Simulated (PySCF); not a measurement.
## What a change does: excited-state calculation on BH3

System: BH3 (boron trihydride).
Method of run 1: TDDFT PBE0/6-31G*, vertical, gas phase, core orbitals frozen in the response (PySCF 2.14.0).

The geometry comes from this level: PBE0-D3(BJ)/def2-SVP. Text and figures count atoms from 1; the logs count them from 0 in places.

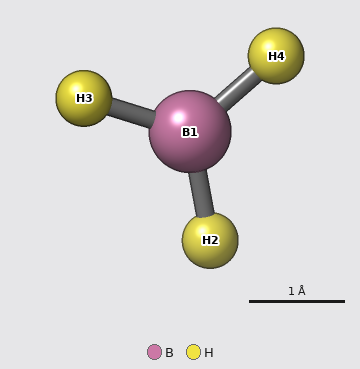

Figure 1. The input geometry (ball-and-stick view, seen at a tilt; atoms are numbered from 1 in the order of the input). Bond lengths as drawn: B–H 1.21 Å.

Input file, run 1:
```
{"job": {"kind": "uv", "xc": "PBE0", "basis": "6-31G*"}, "charge": 0, "multiplicity": 1}
B      0.025729    -0.020693    -0.018882
H     -0.142333     1.174079    -0.023087
H     -0.924771    -0.763480    -0.034287
H      1.145145    -0.470796     0.000075
```

The first line tells a small driver script what to run in PySCF; the rest is the geometry in Å.

Launched with:
```bash
OMP_NUM_THREADS=1 python <driver script> task.json out
```

Hardware: 1 CPU thread, shared host.

Output (run 1):
```
coarse grid: 2952 points
cycle   1  E = -26.5583130540  dE = -2.563e-01  |g| = 6.997e-02  |ddm| = 1.347e+00
cycle   2  E = -26.5603018283  dE = -1.989e-03  |g| = 2.252e-02  |ddm| = 1.158e-01
cycle   3  E = -26.5604752179  dE = -1.734e-04  |g| = 8.052e-03  |ddm| = 3.424e-02
cycle   4  E = -26.5604985847  dE = -2.337e-05  |g| = 2.777e-04  |ddm| = 8.648e-03
cycle   5  E = -26.5604986244  dE = -3.966e-08  |g| = 1.205e-05  |ddm| = 5.208e-04
final grid: 27328 points
cycle   6  E = -26.5557129124  dE = -3.831e-06  |g| = 1.899e-03  |ddm| = 5.804e-03
cycle   7  E = -26.5557137316  dE = -8.192e-07  |g| = 1.213e-03  |ddm| = 3.476e-03
cycle   8  E = -26.5557142539  dE = -5.223e-07  |g| = 1.295e-05  |ddm| = 1.264e-03
cycle   9  E = -26.5557142539  dE = -5.372e-11  |g| = 9.707e-07  |ddm| = 2.991e-05
converged SCF energy = -26.5557142539

Static polarisability (au): isotropic 13.516, principal 8.036 16.251 16.260

Singlet excitations
state   eV       nm        f      main configurations
  1   5.9932    206.9   0.00000   H->L 1.00
  2   6.0006    206.6   0.00000   H-1->L 1.00
  3  11.8208    104.9   0.39236   H-2->L 1.00
  4  12.8255     96.7   0.00002   H->L+3 0.50, H-1->L+2 0.50
  5  12.9644     95.6   0.06797   H->L+1 0.87
  6  12.9741     95.6   0.06843   H-1->L+1 0.86
  7  13.5634     91.4   0.00011   H->L+2 0.49, H-1->L+3 0.48
  8  14.4250     86.0   1.32217   H->L+3 0.35, H-1->L+2 0.34, H-1->L+1 0.11
  9  14.4262     85.9   1.32214   H-1->L+3 0.35, H->L+2 0.34, H->L+1 0.10
 10  17.5976     70.5   0.00000   H-2->L+1 0.89

Triplet excitations (Tamm-Dancoff, eV): 5.1454 5.1527 9.0587 11.2104
```

Run 2 used a changed input.

The two runs side by side:

| quantity | run 1 | run 2 |
| --- | --- | --- |
| outcome | converged | converged |
| total energy (hartree) | −26.555714 | −26.565594 |
| HOMO (eV) | −9.77 | −9.88 |
| LUMO (eV) | −1.58 | −1.97 |
| dipole moment (D) | 0.00 | 0.00 |
| lowest excitation (eV) | 5.99 | 5.81 |
| SCF iterations | 9 | 9 |
| strongest computed line (eV) | 14.43 | 11.33 |
| basis functions | 20 | 49 |

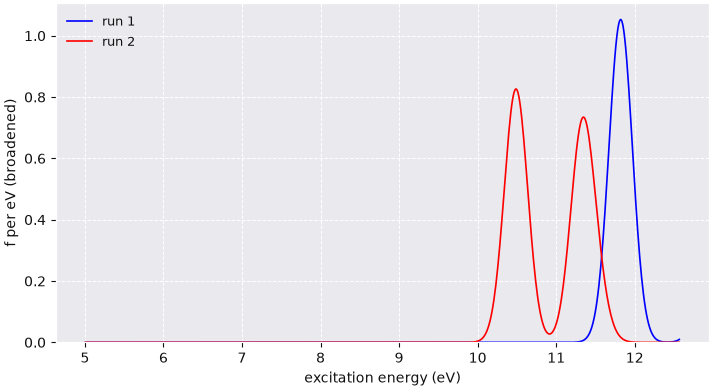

Figure 2. Absorption of the two runs from their computed states, each broadened by a Gaussian of 0.35 eV full width; the range ends where the shorter list of states ends.

What was changed in the input?

The change (lines with − go, lines with + come):
```diff
-"basis": "6-31G*"
+"basis": "def2-TZVP"
```

The total energy of run 2 is 6.2 kcal/mol lower, which measures the change of settings and not a stability. The HOMO goes from −9.77 to −9.88 eV. The LUMO goes from −1.58 to −1.97 eV. The lowest excitation goes from 5.99 to 5.81 eV. The strongest computed line goes from 14.43 to 11.33 eV (the strongest in each run, whichever transition that is). The number of SCF iterations is the same. The basis functions go from 20 to 49.

Output (run 2):
```
coarse grid: 2952 points
cycle   1  E = -26.5638889557  dE = -2.493e-01  |g| = 8.128e-02  |ddm| = 1.108e+00
cycle   2  E = -26.5662223557  dE = -2.333e-03  |g| = 2.545e-02  |ddm| = 1.164e-01
cycle   3  E = -26.5664317645  dE = -2.094e-04  |g| = 1.022e-02  |ddm| = 3.160e-02
cycle   4  E = -26.5664667155  dE = -3.495e-05  |g| = 4.285e-04  |ddm| = 8.759e-03
cycle   5  E = -26.5664667834  dE = -6.797e-08  |g| = 1.333e-05  |ddm| = 6.812e-04
final grid: 27328 points
cycle   6  E = -26.5655932318  dE = -9.438e-06  |g| = 2.033e-03  |ddm| = 1.260e-02
cycle   7  E = -26.5655939491  dE = -7.174e-07  |g| = 1.269e-03  |ddm| = 2.568e-03
cycle   8  E = -26.5655944742  dE = -5.251e-07  |g| = 3.239e-05  |ddm| = 1.105e-03
cycle   9  E = -26.5655944746  dE = -4.047e-10  |g| = 3.646e-06  |ddm| = 3.677e-05
converged SCF energy = -26.5655944746

Static polarisability (au): isotropic 16.458, principal 12.319 18.525 18.530

Singlet excitations
state   eV       nm        f      main configurations
  1   5.8073    213.5   0.00000   H->L 0.99
  2   5.8147    213.2   0.00000   H-1->L 0.99
  3  10.4842    118.3   0.15399   H->L+1 1.00
  4  10.4918    118.2   0.15405   H-1->L+1 1.00
  5  11.2080    110.6   0.00000   H->L+3 0.49, H-1->L+2 0.47
  6  11.3288    109.4   0.24731   H-2->L 0.98
  7  11.5038    107.8   0.02475   H-1->L+2 0.43, H->L+3 0.41
  8  11.5055    107.8   0.02484   H->L+2 0.45, H-1->L+3 0.39
  9  11.6088    106.8   0.00001   H-1->L+3 0.49, H->L+2 0.43
 10  12.5671     98.7   0.00001   H->L+6 0.52, H-1->L+5 0.47

Triplet excitations (Tamm-Dancoff, eV): 4.9577 4.9648 8.8462 9.9182
```

Wall time of the runs with 4 atoms in the input: TDDFT PBE0/6-31G*, 0.3 s; TDDFT PBE0/def2-TZVP, 0.55 s. They ran on one thread of Intel Xeon Platinum 8488C. Each time covers all that its run computed. The machines were shared with other jobs, which can slow a run.
